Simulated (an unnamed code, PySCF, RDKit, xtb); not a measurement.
# C2H9N2Ta: ranking a sample of isomers, part 2 of 2

A sample of isomers of C2H9N2Ta is drawn. Aim: find which of them has the lowest free energy at 298.15 K, then its properties. The sample is small against all isomers, and the most stable one of this formula need not be in it. One structure proposed beforehand is put among the starts (marked given), to see whether the search confirms or beats it.

xtb, the unnamed code and PySCF; isolated molecules.

## Step 11: c216 at CCSD(T)/def2-SVP

Input file input.yaml:

```yaml
crystal:
  periodic: [false, false, false]
  atoms:
    - {symbol: C, position_ang: [0.878824, 0.683125, -1.555431]}
    - {symbol: C, position_ang: [1.324436, -1.270586, 1.182389]}
    - {symbol: "N", position_ang: [-0.077254, 1.732388, 1.097436]}
    - {symbol: N, position_ang: [-2.079575, -0.176614, -0.499122]}
    - {symbol: Ta, position_ang: [0.077083, 0.227874, 0.158636]}
    - {symbol: H, position_ang: [-2.764427, -0.334782, 0.242617]}
    - {symbol: H, position_ang: [-2.321440, 0.708208, -0.952183]}
    - {symbol: H, position_ang: [-2.208831, -0.899628, -1.207773]}
    - {symbol: H, position_ang: [0.852227, -1.619947, 2.120949]}
    - {symbol: H, position_ang: [2.301631, -0.842806, 1.466838]}
    - {symbol: H, position_ang: [1.538947, -2.160737, 0.561168]}
    - {symbol: H, position_ang: [-0.004147, 2.644816, 1.529336]}
    - {symbol: H, position_ang: [1.235518, 1.556096, -2.113768]}
    - {symbol: H, position_ang: [1.234008, -0.276708, -2.002290]}
basis:
  gaussian:
    orbitals: def2-SVP
correlation:
  method: ccsd_t
  frozen_orbitals: {Ta: 0, C: 1, H: 0, "N": 1}
```

Command:

```sh
dft run input.yaml --threads 2 --pin off --max-ram 6090MiB --events-out events.jsonl --progress --plain --runs-dir runs
```

Output, shortened:

```text
Warning: RAYON_NUM_THREADS=2 ignored (pool sized by the plan → 2); use --threads N
Functional definition: HF
  name "HF"
[...]
1368 factors; integrals over basis functions are off by at most 9.8e-4 eV
[...]
mean field -6696.16035595 eV, -246.0793542606 hartree, gradient 2.8e-6 eV, S^2 0.000000; 0 other end points of the search recorded, 0 dependent functions left out
4 core orbitals not correlated: weight in the atoms' cores, before any rotation towards them, 1.000 or more for the frozen orbitals, at most 0.000 for the correlated occupied ones
reference -6696.16035595 eV, -246.0793542606 hartree; 20, 20 occupied and 109, 109 virtual orbitals, 1368 factors
second order -26.18907072 eV of doubles, -0.00000000 eV of singles
cycle   1  -25.55278463 eV  change    6.4e-1 eV  update   2.0e-1
[...]
cycle  11  -26.74379600 eV  change    3.4e-5 eV  update   2.6e-5
perturbative correction -1.13845003 eV, -0.0418372670 hartree
Total energy: -6724.04260198 eV, -247.1040079031 hartree
```

It took 56 s on 2 threads of Arm Neoverse V2, shared host; peak memory 1.1 GiB.

## Step 12: The ranking

Energies in kcal/mol from c578a; G adds the thermal terms to the CCSD(T)/def2-SVP + MP2/def2-TZVPP - MP2/def2-SVP energy.

| label | SMILES | spin | PBE0-D4/def2-SVP | HF/def2-SVP | MP2/def2-SVP | CCSD(T)/def2-SVP + MP2/def2-TZVPP - MP2/def2-SVP | G | share at equilibrium | T1 |
| --- | --- | --- | --- | --- | --- | --- | --- | --- | --- |
| c578a | [CH3][Ta]([CH3])(=[NH])[NH2] | singlet | 0.0 | 0.0 | 0.0 | 0.0 | 0.0 | 100.0 % | 0.018 |
| c216 | [CH2][Ta]([CH3])([NH])[NH3] ‡ | singlet | 41.3 | 46.9 | 36.8 | 39.7 | 39.5 | < 0.1 % | 0.019 |
| c289 | [CH3][Ta]([CH3])(=[NH])[NH2] | triplet | 72.8 | 42.5 | 91.9 | 79.6 | 78.7 | < 0.1 % | 0.021 |

‡ marks the bonded skeleton alone, with all bonds drawn single: no Lewis structure was assigned that passes a check against the bond lengths.

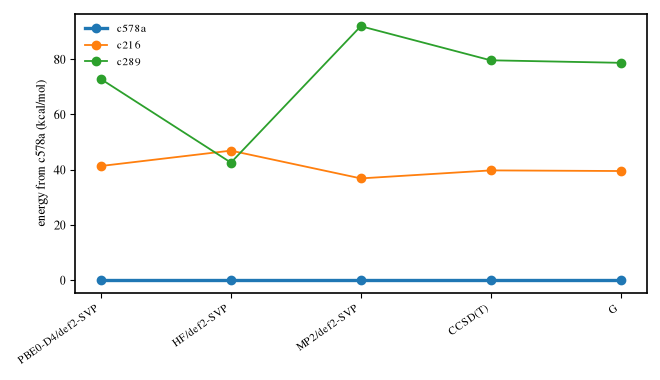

The finalists at each level, measured from c578a.

Lowest found: c578a, `[CH3][Ta]([CH3])(=[NH])[NH2]`, a singlet. Bond lengths: C1–Ta5 2.173 Å, C2–Ta5 2.173 Å, N3–Ta5 1.766 Å, N4–Ta5 1.981 Å, C1–H6 1.102 Å, C1–H7 1.107 Å, C1–H8 1.106 Å, C2–H9 1.102 Å, C2–H10 1.107 Å, C2–H11 1.106 Å, N3–H12 1.012 Å, N4–H13 1.020 Å, N4–H14 1.015 Å. Some angles: C1–Ta5–C2 109.5°, C1–Ta5–N3 107.8°, C1–Ta5–N4 111.8°, C2–Ta5–N3 107.8°, C2–Ta5–N4 111.7°, N3–Ta5–N4 108.0°, Ta5–C1–H6 113.7°, Ta5–C1–H7 111.0°, Ta5–C1–H8 109.6°, Ta5–C2–H9 113.6°.

```xyz
14

C    -1.8635   -0.4593   -0.5828
C     1.2009   -1.2290    1.0358
N    -0.2571    1.6017    1.2502
N     1.0535    1.1469   -1.4473
Ta    0.0541    0.3365    0.0584
H    -2.5568    0.3093   -0.9622
H    -1.7315   -1.2165   -1.3795
H    -2.3638   -0.9542    0.2702
H     2.1281   -0.8672    1.5099
H     1.4782   -2.0243    0.3174
H     0.5905   -1.6946    1.8318
H    -0.4467    2.3107    1.9468
H     1.3441    0.6014   -2.2581
H     1.3570    2.1091   -1.5619
```

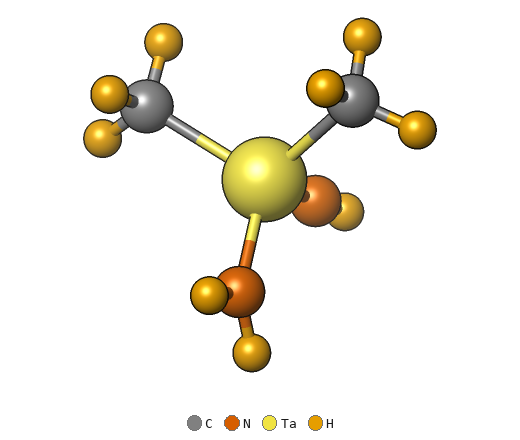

The lowest structure found, seen from a chosen angle (carbon grey, nitrogen orange, tantalum yellow, hydrogen amber).

## Step 13: Density, orbitals and dipole (PBE0/def2-SVPD)

Input file input.yaml:

```yaml
crystal:
  periodic: [false, false, false]
  atoms:
    - symbol: C
      position_ang: [-1.863451, -0.459304, -0.582845]
    - symbol: C
      position_ang: [1.200911, -1.229043, 1.035820]
    - symbol: "N"
      position_ang: [-0.257111, 1.601721, 1.250214]
    - symbol: N
      position_ang: [1.053460, 1.146908, -1.447277]
    - symbol: Ta
      position_ang: [0.054134, 0.336520, 0.058386]
    - symbol: H
      position_ang: [-2.556813, 0.309287, -0.962222]
    - symbol: H
      position_ang: [-1.731512, -1.216474, -1.379478]
    - symbol: H
      position_ang: [-2.363836, -0.954207, 0.270233]
    - symbol: H
      position_ang: [2.128120, -0.867155, 1.509907]
    - symbol: H
      position_ang: [1.478178, -2.024258, 0.317437]
    - symbol: H
      position_ang: [0.590478, -1.694566, 1.831847]
    - symbol: H
      position_ang: [-0.446672, 2.310727, 1.946811]
    - symbol: H
      position_ang: [1.344132, 0.601402, -2.258088]
    - symbol: H
      position_ang: [1.356983, 2.109140, -1.561945]
basis:
  gaussian:
    orbitals: def2-SVPD
total_charge: 0
hamiltonian:
  xc: {name: PBE0}
output: {forces: true, orbitals: {seedname: orbitals}}
```

Command:

```sh
dft run input.yaml --threads 2 --pin off --max-ram 6090MiB --events-out events.jsonl --progress --plain --runs-dir runs
```

Output, shortened:

```text
Warning: RAYON_NUM_THREADS=2 ignored (pool sized by the plan → 2); use --threads N
[... 2 set-up lines as earlier in the session ...]
[...]
1611 factors; their error is unknown
[...]
mean field -6744.04868342 eV, -247.8392178353 hartree, gradient 6.8e-5 eV, S^2 0.000000; 0 other end points of the search recorded, 0 dependent functions left out
[...]
reference -6744.04873268 eV, -247.8392196456 hartree; 24, 24 occupied and 163, 163 virtual orbitals, 1611 factors
Total energy: -6744.04873268 eV, -247.8392196456 hartree
Atom 0 at    -1.863451    -0.459304    -0.582845 Å, force    -0.046692    -0.009622    -0.015693 eV/Å
Atom 1 at     1.200911    -1.229043     1.035820 Å, force     0.031536    -0.029392     0.025695 eV/Å
Atom 2 at    -0.257111     1.601721     1.250214 Å, force    -0.039055     0.176868     0.157704 eV/Å
Atom 3 at     1.053460     1.146908    -1.447277 Å, force     0.155950     0.114424    -0.239670 eV/Å
Atom 4 at     0.054134     0.336520     0.058386 Å, force    -0.030698    -0.160487    -0.018133 eV/Å
Atom 5 at    -2.556813     0.309287    -0.962222 Å, force     0.015386    -0.032694     0.016230 eV/Å
Atom 6 at    -1.731512    -1.216474    -1.379478 Å, force    -0.006295     0.023313     0.031554 eV/Å
Atom 7 at    -2.363836    -0.954207     0.270233 Å, force     0.014659     0.014102    -0.032503 eV/Å
Atom 8 at     2.128120    -0.867155     1.509907 Å, force    -0.032562    -0.021034    -0.009080 eV/Å
Atom 9 at     1.478178    -2.024258     0.317437 Å, force    -0.012649     0.025167     0.027752 eV/Å
Atom 10 at     0.590478    -1.694566     1.831847 Å, force     0.023501     0.011688    -0.027512 eV/Å
Atom 11 at    -0.446672     2.310727     1.946811 Å, force     0.019784    -0.061897    -0.067002 eV/Å
Atom 12 at     1.344132     0.601402    -2.258088 Å, force    -0.043669     0.051004     0.106995 eV/Å
Atom 13 at     1.356983     2.109140    -1.561945 Å, force    -0.049198    -0.101440     0.043663 eV/Å
Dipole moment:     0.159422    -0.020134    -0.311241 e Å
```

Wall time 8.4 s (2 threads of Arm Neoverse V2, shared host); peak memory 0.51 GiB.

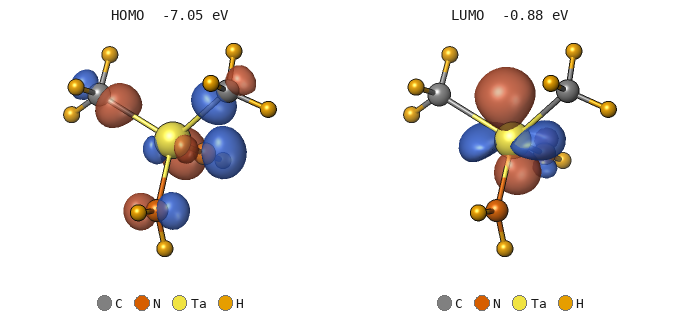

Frontier orbitals of this run, surfaces at ±0.2 Å^-3/2.

## Step 14: Electronic excitations (TD-PBE0/def2-SVPD)

An in-house driver calls PySCF's response routines at TD-PBE0/def2-SVPD; it has no typed input.

Output:

```text
coarse grid: 51728 points
cycle   1  E = -247.1217616020  dE = -1.237e+01  |g| = 1.620e+00  |ddm| = 8.906e+00
cycle   2  E = -246.4220433157  dE =  6.997e-01  |g| = 2.107e+00  |ddm| = 7.882e+00
cycle   3  E = -247.8083672706  dE = -1.386e+00  |g| = 3.471e-01  |ddm| = 6.688e+00
cycle   4  E = -247.7947661855  dE =  1.360e-02  |g| = 4.390e-01  |ddm| = 7.402e-01
cycle   5  E = -247.8388584020  dE = -4.409e-02  |g| = 3.822e-02  |ddm| = 4.011e-01
cycle   6  E = -247.8391154655  dE = -2.571e-04  |g| = 2.220e-02  |ddm| = 7.769e-02
cycle   7  E = -247.8392372252  dE = -1.218e-04  |g| = 3.211e-03  |ddm| = 2.220e-02
cycle   8  E = -247.8392390047  dE = -1.779e-06  |g| = 1.974e-03  |ddm| = 5.507e-03
final grid: 108304 points
cycle   9  E = -247.8392773878  dE =  1.559e-06  |g| = 3.363e-03  |ddm| = 8.014e-03
cycle  10  E = -247.8392716053  dE =  5.783e-06  |g| = 6.058e-03  |ddm| = 8.113e-03
cycle  11  E = -247.8392798405  dE = -8.235e-06  |g| = 6.868e-04  |ddm| = 5.276e-03
cycle  12  E = -247.8392799421  dE = -1.016e-07  |g| = 1.443e-04  |ddm| = 6.603e-04
cycle  13  E = -247.8392799475  dE = -5.427e-09  |g| = 1.072e-05  |ddm| = 1.726e-04
cycle  14  E = -247.8392799475  dE = -3.689e-11  |g| = 8.636e-06  |ddm| = 3.131e-05
converged SCF energy = -247.8392799475

Static polarisability (au): isotropic 86.617, principal 84.748 87.200 87.904

Singlet excitations
state   eV       nm        f      main configurations
  1   4.4986    275.6   0.00008   H->L 0.98
  2   5.1014    243.0   0.00720   H-1->L 0.87, H->L+2 0.09
  3   5.3383    232.3   0.00158   H-2->L 0.78, H-3->L 0.14
  4   5.6407    219.8   0.00547   H->L+1 0.43, H-1->L+2 0.22, H-3->L 0.19
  5   5.6800    218.3   0.02058   H->L+2 0.84
  6   5.7487    215.7   0.00723   H-3->L 0.64, H->L+1 0.17, H-2->L 0.09
  7   5.7912    214.1   0.00099   H-1->L+2 0.67, H->L+1 0.19, H-2->L 0.09
  8   5.9441    208.6   0.01519   H-4->L 0.94

Triplet excitations (Tamm-Dancoff, eV): 4.2399 4.3619 4.8884
```

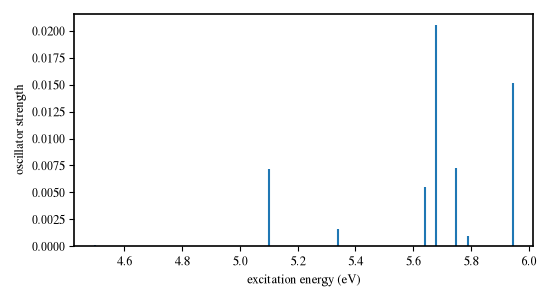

Vertical excitations as sticks.

The roots found:

| excited state | energy (eV) | strength |
| --- | --- | --- |
| 1 | 4.499 | 0.0001 |
| 2 | 5.101 | 0.0072 |
| 3 | 5.338 | 0.0016 |
| 4 | 5.641 | 0.0055 |
| 5 | 5.680 | 0.0206 |
| 6 | 5.749 | 0.0072 |
| 7 | 5.791 | 0.0010 |
| 8 | 5.944 | 0.0152 |

## Step 15: The cation at the same geometry (PBE0/def2-SVPD)

Input file input.yaml:

```yaml
crystal:
  periodic: [false, false, false]
  atoms:
    - {symbol: C, position_ang: [-1.863451, -0.459304, -0.582845]}
    - {symbol: C, position_ang: [1.200911, -1.229043, 1.035820]}
    - {symbol: N, position_ang: [-0.257111, 1.601721, 1.250214]}
    - {symbol: "N", position_ang: [1.053460, 1.146908, -1.447277]}
    - {symbol: Ta, position_ang: [0.054134, 0.336520, 0.058386]}
    - {symbol: H, position_ang: [-2.556813, 0.309287, -0.962222]}
    - {symbol: H, position_ang: [-1.731512, -1.216474, -1.379478]}
    - {symbol: H, position_ang: [-2.363836, -0.954207, 0.270233]}
    - {symbol: H, position_ang: [2.128120, -0.867155, 1.509907]}
    - {symbol: H, position_ang: [1.478178, -2.024258, 0.317437]}
    - {symbol: H, position_ang: [0.590478, -1.694566, 1.831847]}
    - {symbol: H, position_ang: [-0.446672, 2.310727, 1.946811]}
    - {symbol: H, position_ang: [1.344132, 0.601402, -2.258088]}
    - {symbol: H, position_ang: [1.356983, 2.109140, -1.561945]}
basis:
  gaussian: {orbitals: def2-SVPD}
total_charge: 1
magnetization: {spin_polarized: true, initial_magnetization: 1}
hamiltonian: {xc: {name: PBE0}}
```

Command:

```sh
dft run input.yaml --threads 2 --pin off --max-ram 6090MiB --events-out events.jsonl --progress --plain --runs-dir runs
```

Output:

```text
Warning: RAYON_NUM_THREADS=2 ignored (pool sized by the plan → 2); use --threads N
[... 2 set-up lines as earlier in the session ...]
  parameter a = 0.25
  parameter kappa = 0.804
  parameter beta = 0.06672455060314922
  exchange = (1 - a)*pbe_x(kappa = kappa, mu = beta*pi^2/3) + a*exact_x
  correlation = pbe_c(beta = beta)
1611 factors; their error is unknown
mean field evaluation 1: about -6711.5200 eV, gradient 7.5e1 eV
mean field evaluation 2: about -6617.9763 eV, gradient 1.5e2 eV
mean field evaluation 4: about -6733.6402 eV, gradient 1.9e1 eV
mean field evaluation 8: about -6735.2361 eV, gradient 1.3e0 eV
mean field evaluation 16: about -6735.2710 eV, gradient 5.0e-2 eV
mean field evaluation 32: about -6734.8134 eV, gradient 5.3e0 eV
mean field -6735.27099405 eV, -247.5166437008 hartree, gradient 2.6e-5 eV, S^2 0.781864; 6 other end points of the search recorded, 0 dependent functions left out
reference -6735.27104067 eV, -247.5166454140 hartree; 24, 23 occupied and 163, 164 virtual orbitals, 1611 factors
Total energy: -6735.27104067 eV, -247.5166454140 hartree
```

It took 22 s on 2 threads of Arm Neoverse V2, shared host; peak memory 0.62 GiB.

Difference from the parent: 8.78 eV.

## Step 16: The anion at the same geometry (PBE0/def2-SVPD)

Input file input.yaml:

```yaml
crystal:
  periodic: [false, false, false]
  atoms:
    - symbol: C
      position_ang: [-1.863451, -0.459304, -0.582845]
    - symbol: C
      position_ang: [1.200911, -1.229043, 1.035820]
    - symbol: "N"
      position_ang: [-0.257111, 1.601721, 1.250214]
    - symbol: "N"
      position_ang: [1.053460, 1.146908, -1.447277]
    - symbol: Ta
      position_ang: [0.054134, 0.336520, 0.058386]
    - symbol: H
      position_ang: [-2.556813, 0.309287, -0.962222]
    - symbol: H
      position_ang: [-1.731512, -1.216474, -1.379478]
    - symbol: H
      position_ang: [-2.363836, -0.954207, 0.270233]
    - symbol: H
      position_ang: [2.128120, -0.867155, 1.509907]
    - symbol: H
      position_ang: [1.478178, -2.024258, 0.317437]
    - symbol: H
      position_ang: [0.590478, -1.694566, 1.831847]
    - symbol: H
      position_ang: [-0.446672, 2.310727, 1.946811]
    - symbol: H
      position_ang: [1.344132, 0.601402, -2.258088]
    - symbol: H
      position_ang: [1.356983, 2.109140, -1.561945]
basis:
  gaussian: {orbitals: def2-SVPD}
magnetization: {spin_polarized: true, initial_magnetization: 1}
scf: {lower_state_search: "off"}
total_charge: -1
hamiltonian: {xc: {name: PBE0}}
```

Command:

```sh
dft run input.yaml --threads 2 --pin off --max-ram 6090MiB --events-out events.jsonl --progress --plain --runs-dir runs
```

Output, shortened:

```text
Warning: RAYON_NUM_THREADS=2 ignored (pool sized by the plan → 2); use --threads N
[... 2 set-up lines as earlier in the session ...]
[...]
1611 factors; their error is unknown
[...]
mean field -6743.30363024 eV, -247.8118376359 hartree, gradient 5.7e-6 eV, S^2 0.754140; 0 other end points of the search recorded, 0 dependent functions left out
reference -6743.30368124 eV, -247.8118395101 hartree; 25, 24 occupied and 162, 163 virtual orbitals, 1611 factors
Total energy: -6743.30368124 eV, -247.8118395101 hartree
Checks for a lower state left out: stability, starts, cluster_reference, orbital_swaps, neighbouring_geometries, increment
```

It took 9.9 s on 2 threads of Arm Neoverse V2, shared host; peak memory 0.55 GiB.

Parent less the species with the added electron: -0.75 eV. The extra electron isn't bound at this geometry, so the number measures the basis, not the molecule.

## Step 17: The triplet at the same geometry (PBE0/def2-SVPD)

Input file input.yaml:

```yaml
crystal:
  periodic: [false, false, false]
  atoms:
    - {symbol: C, position_ang: [-1.863451, -0.459304, -0.582845]}
    - {symbol: C, position_ang: [1.200911, -1.229043, 1.035820]}
    - {symbol: "N", position_ang: [-0.257111, 1.601721, 1.250214]}
    - {symbol: "N", position_ang: [1.053460, 1.146908, -1.447277]}
    - {symbol: Ta, position_ang: [0.054134, 0.336520, 0.058386]}
    - {symbol: H, position_ang: [-2.556813, 0.309287, -0.962222]}
    - {symbol: H, position_ang: [-1.731512, -1.216474, -1.379478]}
    - {symbol: H, position_ang: [-2.363836, -0.954207, 0.270233]}
    - {symbol: H, position_ang: [2.128120, -0.867155, 1.509907]}
    - {symbol: H, position_ang: [1.478178, -2.024258, 0.317437]}
    - {symbol: H, position_ang: [0.590478, -1.694566, 1.831847]}
    - {symbol: H, position_ang: [-0.446672, 2.310727, 1.946811]}
    - {symbol: H, position_ang: [1.344132, 0.601402, -2.258088]}
    - {symbol: H, position_ang: [1.356983, 2.109140, -1.561945]}
basis:
  gaussian: {orbitals: def2-SVPD}
magnetization: {spin_polarized: true, initial_magnetization: 2}
hamiltonian: {xc: {name: PBE0}}
```

Command:

```sh
dft run input.yaml --threads 2 --pin off --max-ram 6090MiB --events-out events.jsonl --progress --plain --runs-dir runs
```

Output, shortened:

```text
Warning: RAYON_NUM_THREADS=2 ignored (pool sized by the plan → 2); use --threads N
[... 7 set-up lines as earlier in the session ...]
1611 factors; their error is unknown
mean field evaluation 1: about -6724.3979 eV, gradient 5.9e1 eV
mean field evaluation 2: about -6694.2272 eV, gradient 9.7e1 eV
mean field evaluation 4: about -6739.6563 eV, gradient 6.6e0 eV
mean field evaluation 8: about -6739.8886 eV, gradient 1.1e0 eV
mean field evaluation 16: about -6739.9231 eV, gradient 1.3e-2 eV
mean field evaluation 32: about -6739.9231 eV, gradient 4.4e-5 eV
mean field -6739.92308655 eV, -247.6876049468 hartree, gradient 9.8e-6 eV, S^2 2.013115; 6 other end points of the search recorded, 0 dependent functions left out
reference -6739.92313860 eV, -247.6876068595 hartree; 25, 23 occupied and 162, 164 virtual orbitals, 1611 factors
Total energy: -6739.92313860 eV, -247.6876068595 hartree
```

Run time: 42 s. Hardware: 2 threads of Arm Neoverse V2, shared host; peak memory 0.89 GiB.

It lies 4.13 eV above the singlet.

## Step 18: What came out

What follows sums up all 2 parts.

| quantity | value |
| --- | --- |
| lowest structure found | [CH3][Ta]([CH3])(=[NH])[NH2], singlet |
| next finalist | [CH2][Ta]([CH3])([NH])[NH3] ‡, singlet, 39.5 kcal/mol higher in G |
| share at equilibrium, among the finalists | 100.0 % |
| funnel | 8 starts, 5 minima at GFN2-xTB, 5 screening runs, 3 relaxed, 3 ranked |
| dipole moment (PBE0/def2-SVPD) | 1.68 D |
| HOMO energy (PBE0/def2-SVPD) | -7.05 eV |
| LUMO energy (PBE0/def2-SVPD) | -0.88 eV |
| HOMO–LUMO gap (PBE0/def2-SVPD) | 6.18 eV |
| lowest excitation (TD-PBE0/def2-SVPD) | 4.50 eV (f = 0.000) |
| strongest of the states computed, same level | 5.68 eV (f = 0.021) |
| lowest triplet excitation, same level, Tamm-Dancoff | 4.24 eV |
| vertical ionisation energy | 8.78 eV |
| vertical electron affinity | -0.75 eV (unbound: the value depends on the basis) |
| vertical triplet less singlet | +4.13 eV |

What this shows: `[CH3][Ta]([CH3])(=[NH])[NH2]` comes out lowest. The margin of 39.5 kcal/mol over the next finalist is beyond the usual error of the last level; it says nothing of structures that weren't ranked. PBE0-D4/def2-SVP, HF/def2-SVP and MP2/def2-SVP already put its bonding pattern lowest among the structures in one piece. Spin-orbit coupling, which matters for elements this heavy, is left out. The structure proposed beforehand is the winner. The search is not exhaustive (a finite list of starts, one conformer a finalist), so a lower isomer can't be ruled out. Only 1 drawn pattern was tried, so whole families of isomers are missing, and the result ranks this sample alone.

‡ marks the bonded skeleton alone, with all bonds drawn single: no Lewis structure was assigned that passes a check against the bond lengths.
